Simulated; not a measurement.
**Ta2N3: a trial structure relaxed**

Aim: relax Ta2N3 from this start, Mg3P2 type (Pn-3m, No. 224), and see where it ends.

Program: an electronic-structure code. Level of theory: DFT PBE, scalar-relativistic, plane waves, PAW. These are calculated values, not measurements.

1 further run of the same task is left out (set aside as unsound or not needed).

**1. Starting point**

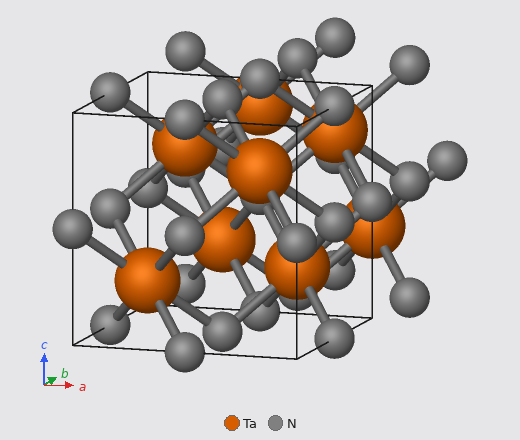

The starting structure, seen slightly off an axis (tantalum orange, nitrogen grey). 1×2×1 cells are drawn. Atoms on the faces are drawn again on the opposite ones.

Structure file:

```cif
data_structure
_symmetry_space_group_name_H-M 'Pn-3m:1'
_symmetry_Int_Tables_number 224
_cell_length_a 4.7506
_cell_length_b 4.7506
_cell_length_c 4.7506
_cell_angle_alpha 90.000
_cell_angle_beta 90.000
_cell_angle_gamma 90.000
_cell_volume 107.21
loop_
_atom_site_label
_atom_site_type_symbol
_atom_site_symmetry_multiplicity
_atom_site_Wyckoff_symbol
_atom_site_fract_x
_atom_site_fract_y
_atom_site_fract_z
_atom_site_occupancy
Ta1 Ta 4 b 0.25000 0.25000 0.25000 1
N1 N 6 d 0.00000 0.50000 0.50000 1
```

**2. Quick check of gap, pressure and forces**

Input file input.yaml:

```yaml
crystal:
  lattice:
    - [4.7506194453, 0.0, 0.0]
    - [0.0, 4.7506194453, 0.0]
    - [0.0, 0.0, 4.7506194453]
  atoms:
    - { symbol: Ta, position: [0.25, 0.25, 0.25] }
    - { symbol: Ta, position: [0.25, 0.75, 0.75] }
    - { symbol: Ta, position: [0.75, 0.75, 0.25] }
    - { symbol: Ta, position: [0.75, 0.25, 0.75] }
    - { symbol: "N", position: [0.0, 0.5, 0.5] }
    - { symbol: "N", position: [0.0, 0.5, 0.0] }
    - { symbol: "N", position: [0.5, 0.0, 0.5] }
    - { symbol: "N", position: [0.0, 0.0, 0.5] }
    - { symbol: "N", position: [0.5, 0.0, 0.0] }
    - { symbol: "N", position: [0.5, 0.5, 0.0] }
basis:
  ecutwfc: 420
kpoints:
  mp_grid: { grid: [4, 4, 4] }
hamiltonian:
  xc: pbe
scf:
  occupations: { method: gaussian, width: 0.1 }
  lower_state_search: "off"
output:
  forces: true
  stress: true
  eigenvalues: true
```

The run is started by

```sh
dft run input.yaml --threads 1 --pin off --max-ram 2560MiB --backend cpu --events-out ev --progress --plain --runs-dir out
```

Standard output (excerpt; [...] marks lines left out):

```text
Warning: RAYON_NUM_THREADS=1 ignored (pool sized by the plan → 1); use --threads N
[...]
Pseudopotentials: kind: paw
Pseudopotential: Ta, paw, valence charge 13, recommended cutoff 420 eV (normal), Ta.paw
Pseudopotential: N, paw, valence charge 5, recommended cutoff 420 eV (normal), N.paw
Functional definition: PBE
[...]
Crystal: 10 atoms, lattice volume = 107.214 Å³
Basis set: ecut = 420 eV, 2103 PW (Γ), exchange–correlation on 64×64×64 points (8 copies of the dense FFT grid, shifted against one another)
Bands: 51, of which v1, the nominal top of the filled ones, is band 41 counted from 1 (40 counted from 0)
Symmetry: 48 space group operations
Space group: Pn-3m (ITA 224), of the structure as read, at distance tolerance 4.8e-5 Å
[...]
Entropy (-TS):   -0.018219 eV (-1.822 meV/atom)
Fermi energy:    17.471259 eV
[...]
--- Forces (eV/Å), atoms counted from 1 ---
  atom   1  Ta     0.00000000    -0.00000000     0.00000000
  atom   2  Ta     0.00000000     0.00000000    -0.00000000
  atom   3  Ta     0.00000000     0.00000000     0.00000000
  atom   4  Ta     0.00000000     0.00000000     0.00000000
  atom   5  N     -0.00000000    -0.00000000     0.00000000
  atom   6  N      0.00000000     0.00000000     0.00000000
  atom   7  N      0.00000000    -0.00000000    -0.00000000
  atom   8  N     -0.00000000    -0.00000000    -0.00000000
[...]
--- Stress (GPa, compression-positive) ---
       35.314276       0.000000       0.000000
       -0.000000      35.314276       0.000000
        0.000000       0.000000      35.314276
  P = ⅓ Tr σ = 35.3143 GPa (353.143 kbar)
--- Band table (eV; the first three rows and the last of 10) ---
[...]
```

Run time: 3.5 s. Hardware: 1 thread of Arm Neoverse V2, shared host; peak memory 0.35 GiB.

Read-out: pressure 35.3 GPa, largest force 0.00 eV/Å, gap on this mesh none (metal). Stress or forces are large, so a loose relaxation on a coarse mesh comes first.

(Part 1 of 3 ends here.)
